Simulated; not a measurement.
# Calculations on SnH3Cl

## 1. Relaxation

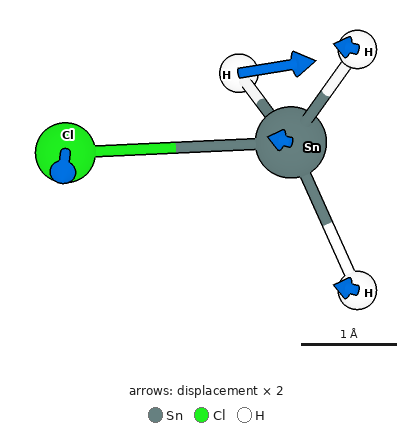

This is a relaxation of SnH$_{3}$Cl. The starting structure is drawn; blue arrows show the displacements, magnified 2 times. The two geometries are superimposed by the best rigid fit.

Style: ball-and-stick. Shown at a tilt.

The run was meant to prepare an end point of a later path (reaction) calculation, from a guessed geometry; whether the relaxed structure still is that end point isn't judged here.

Theory: RKS PBE0/def2-SVP.

Input
```yaml
crystal:
  periodic: [false, false, false]
  atoms:
    - { symbol: Sn, position_ang: [0.208906, 0.0, -0.011589] }
    - { symbol: Cl, position_ang: [1.031913, 0.0, 2.227607] }
    - { symbol: H, position_ang: [1.909427, 0.0, -0.234581] }
    - { symbol: H, position_ang: [-0.678823, 1.418514, -0.356519] }
    - { symbol: H, position_ang: [-0.678823, -1.418514, -0.356519] }
basis:
  gaussian: { orbitals: def2-SVP }
hamiltonian:
  xc: pbe0
relax:
  f_tol: 0.03
  max_steps: 50
output:
  orbitals: {}
```

Run as
```bash
dft run input.yaml --threads 1 --pin off --max-ram 2048MiB --backend cpu --events-out ev --progress --plain --runs-dir out
```

### Describe the change and its energy.

The energy falls by 45.2 kJ/mol in 3 geometry steps. Largest force component: 1.1 eV/Å at the start, 0.019 eV/Å at the end. The largest move after the best rigid fit is that of H3, 0.44 Å. Largest moves by element: H 0.44 Å, Cl 0.35 Å, Sn 0.14 Å. Some distances before and after: Sn1–Cl2 2.386 → 2.360 Å, Sn1–H3 1.715 → 1.707 Å. Among the angles between lasting bonds that change: Cl2–Sn1–H3 77.3° → 106.0°, H3–Sn1–H4 119.3° → 112.4°, Cl2–Sn1–H4 111.6° → 106.6°. Cost: 16 s on 1 thread of Arm Neoverse N1, with other jobs on the host, peak memory 0.12 GiB.

## 2. Relaxation

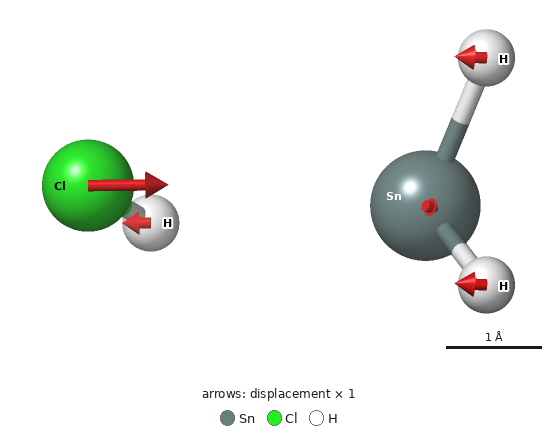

This is a relaxation of SnH₃Cl. The starting structure is drawn; red arrows show the displacements, at their true length. The two geometries are superimposed by the best rigid fit.

The picture is a ball-and-stick view, seen at a tilt.

The run was meant to prepare an end point of a later path (reaction) calculation, from a guessed geometry; whether the relaxed structure still is that end point isn't judged here.

Computed with an electronic-structure code, RKS PBE0/def2-SVP.

Input
```yaml
crystal:
  periodic: [false, false, false]
  atoms:
    - { symbol: Sn, position_ang: [-0.033333, 0.0, -0.797419] }
    - { symbol: Cl, position_ang: [1.966014, 0.0, 2.202989] }
    - { symbol: H, position_ang: [2.349193, 0.0, 0.925878] }
    - { symbol: H, position_ang: [-1.244637, 1.270731, -0.531524] }
    - { symbol: H, position_ang: [-1.244637, -1.270731, -0.531524] }
basis:
  gaussian: { orbitals: def2-SVP }
hamiltonian:
  xc: pbe0
relax:
  f_tol: 0.03
  max_steps: 50
output:
  orbitals: {}
```

Command:
```bash
dft run input.yaml --threads 1 --pin off --max-ram 2048MiB --backend cpu --events-out ev --progress --plain --runs-dir out
```

Q: Atoms of which element are displaced furthest, and by how much?

A: Chlorine: up to 0.85 Å, against 0.34 Å for hydrogen.

Q: What did the optimiser do to the structure, and how much energy did it gain?

A: The largest move after the best rigid fit is that of Cl2, 0.85 Å. By element the largest moves are Cl 0.85 Å, H 0.34 Å, Sn 0.18 Å. Some distances before and after: Sn1–Cl2 3.606 → 2.938 Å, Cl2–H3 1.333 → 1.289 Å. The energy falls by 0.208 eV in 7 accepted moves (8 points after the start). Largest force component: 1.2 eV/Å at the start, 0.0076 eV/Å at the end. The line search rejected the trial step at point 2 of the run, counted from 0. Cost: 30 s on 1 thread of Arm Neoverse N1 (shared host), peak memory 0.12 GiB.

Limits of the set-up: the start holds two separate molecules, 2.9 Å apart at their closest, whose relative position is a soft coordinate and is computed without a dispersion correction.

## 3. Path

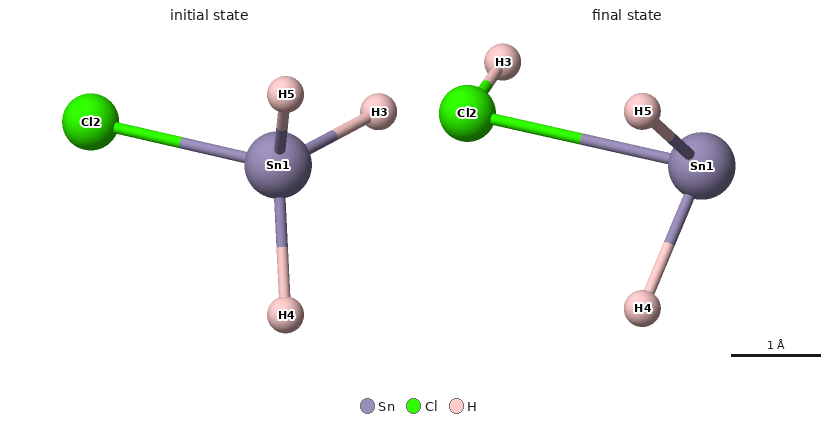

The two relaxed end points of a path for SnH$_{3}$Cl. Style: ball-and-stick. Shown from a free direction.

The calculation used RKS PBE0/def2-SVP.

Run with 7 movable images; climbing image; force threshold 0.05 eV/Å; iteration limit 60.

Start:
```xyz
5

Sn    0.3258    0.0000    0.0740
Cl    0.7280    0.0000    2.3998
H     1.8623    0.0000   -0.6697
H    -0.5618    1.4189   -0.2678
H    -0.5618   -1.4189   -0.2678
```

End:
```xyz
5

Sn   -0.1873    0.0000   -0.9205
Cl    1.5216    0.0000    1.4698
H     2.6567    0.0000    0.8585
H    -1.0992    1.2692   -0.0697
H    -1.0992   -1.2692   -0.0696
```

What barrier does the band find between them, and by what path?

Answer. Forward barrier 1.99 eV, backward barrier 0.60 eV, with image 4 at the top; the reaction energy is +1.39 eV. A hydrogen atom shifts from one atom to another. Breaking: Sn1–H3 (1.71 → 1.81 at the top → 3.35 Å). Forming: Cl2–H3 (3.27 → 1.69 at the top → 1.29 Å). The band converged in 8 iterations. The largest component of the band force went from 4 to 0.031 eV/Å. The climbing image converged on the top of the path. Its vibrational analysis gives one imaginary mode (974i cm⁻¹), as a transition state must have.

Energies of the converged images:

```csv
image,path (Å),E (eV)
0,0.00,0.000
1,0.37,0.149
2,0.75,0.666
3,1.12,1.514
4,1.49,1.986
5,1.85,1.683
6,2.20,1.519
7,2.55,1.434
8,2.91,1.391
```

The geometry at the top of the path:

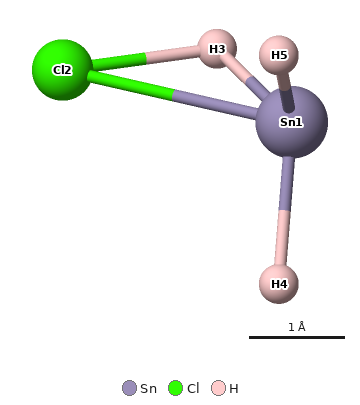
